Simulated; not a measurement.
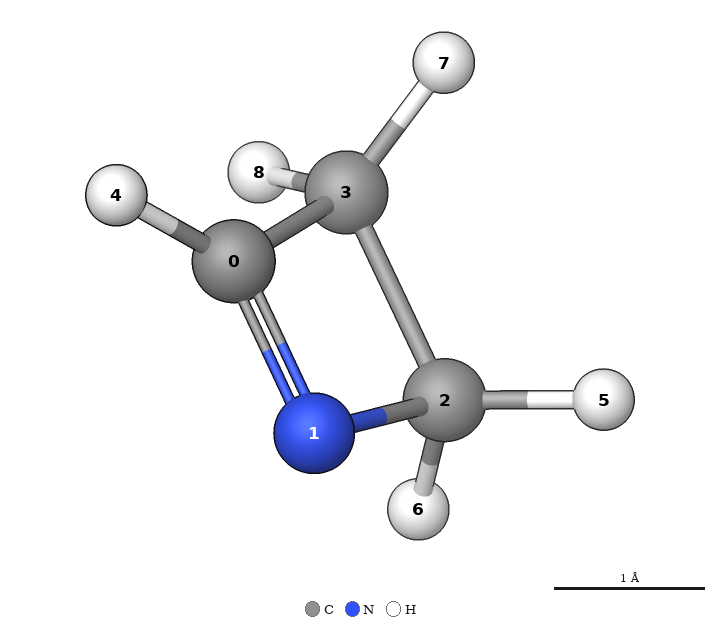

The picture shows the input geometry. Atoms are numbered from 0, in the order of the input.

Input:

```yaml
crystal:
  periodic: [false, false, false]
  atoms:
    - {symbol: C, position_ang: [-0.740215, 0.500129, -0.709207]}
    - {symbol: N, position_ang: [0.435168, 0.982389, -0.862558]}
    - {symbol: C, position_ang: [0.959308, 0.070522, 0.185099]}
    - {symbol: C, position_ang: [-0.465702, -0.506080, 0.363040]}
    - {symbol: H, position_ang: [-1.635600, 0.800122, -1.253347]}
    - {symbol: H, position_ang: [1.711805, -0.621493, -0.198923]}
    - {symbol: H, position_ang: [1.369265, 0.608132, 1.042715]}
    - {symbol: H, position_ang: [-0.601624, -1.554322, 0.087721]}
    - {symbol: H, position_ang: [-0.943907, -0.325599, 1.328358]}
basis:
  gaussian: {orbitals: def2-SVP}
hamiltonian: {xc: {name: revPBE}}
md: {timestep: 2 fs, n_steps: 50, ensemble: nvt_nose_hoover, temperature: 1000, initial_velocities: maxwell_boltzmann, seed: 737}
```

Command:

```sh
dft run in.yaml --threads 2 --pin off --events-out ev --progress --plain --max-ram 4352MiB
```

Result (its end):

```
mean field -4675.41573837 eV, -171.8183592743 hartree, gradient 1.4e-5 eV, S^2 0.000000; 0 other end points of the search recorded, 0 dependent functions left out
the calculation of the forces begins
reference -4675.41577236 eV, -171.8183605235 hartree; 15, 15 occupied and 66, 66 virtual orbitals, 936 factors
md step    49: t =    98.00 fs  T =   627.9 K  F+E_penalty+E_count = -4675.41573837 eV  E_kin = 0.568178 eV  conserved = -4675.09785159 eV  (28 SCF iters)
these checks for a lower state are left out or cut short: starts, cluster_reference, orbital_swaps, neighbouring_geometries, increment
936 factors; their error is unknown
mean field -4675.29721738 eV, -171.8140037083 hartree, gradient 1.3e-5 eV, S^2 0.000000; 0 other end points of the search recorded, 0 dependent functions left out
the calculation of the forces begins
reference -4675.29725111 eV, -171.8140049481 hartree; 15, 15 occupied and 66, 66 virtual orbitals, 936 factors
936 factors; their error is unknown
mean field -4675.29721738 eV, -171.8140037083 hartree, gradient 1.2e-5 eV, S^2 0.000000; 1 other end points of the search recorded, 0 dependent functions left out
the calculation of the forces begins
reference -4675.29725111 eV, -171.8140049481 hartree; 15, 15 occupied and 66, 66 virtual orbitals, 936 factors
md step    50: t =   100.00 fs  T =   473.6 K  F+E_penalty+E_count = -4675.29721738 eV  E_kin = 0.428536 eV  conserved = -4675.12768057 eV  (48 SCF iters)
Total energy: -4675.29725111 eV, -171.8140049481 hartree
Atom 0 at    -0.704071     0.485968    -0.687329 Å, force    -5.771907    -0.506666    -3.052101 eV/Å
Atom 1 at     0.413459     1.010804    -0.844482 Å, force     3.874706     0.856415    -1.465457 eV/Å
Atom 2 at     0.983051     0.051536     0.161955 Å, force    -0.629831    -0.392683     0.548395 eV/Å
Atom 3 at    -0.501221    -0.488636     0.350165 Å, force     1.044553    -2.528547     1.022577 eV/Å
Atom 4 at    -1.681710     0.647889    -1.369354 Å, force     1.660075     0.219880     1.368325 eV/Å
Atom 5 at     1.748559    -0.748359     0.046556 Å, force    -0.172268    -0.057525    -1.572021 eV/Å
Atom 6 at     1.531000     0.634873     0.862540 Å, force     0.106635     1.011188     2.030241 eV/Å
Atom 7 at    -0.654017    -1.623773     0.124964 Å, force     0.053133     1.487485     0.255978 eV/Å
Atom 8 at    -1.032584    -0.211528     1.259133 Å, force    -0.165096    -0.089547     0.864062 eV/Å
Dipole moment:    -0.145042    -0.347192     0.275436 e Å
```

The calculation finished and met its thresholds.

Run time: the run behind this (9 atoms in its input) needed 45 s on 2 threads of Arm Neoverse V2. The host was shared, so the time is rough. The program was a development build.
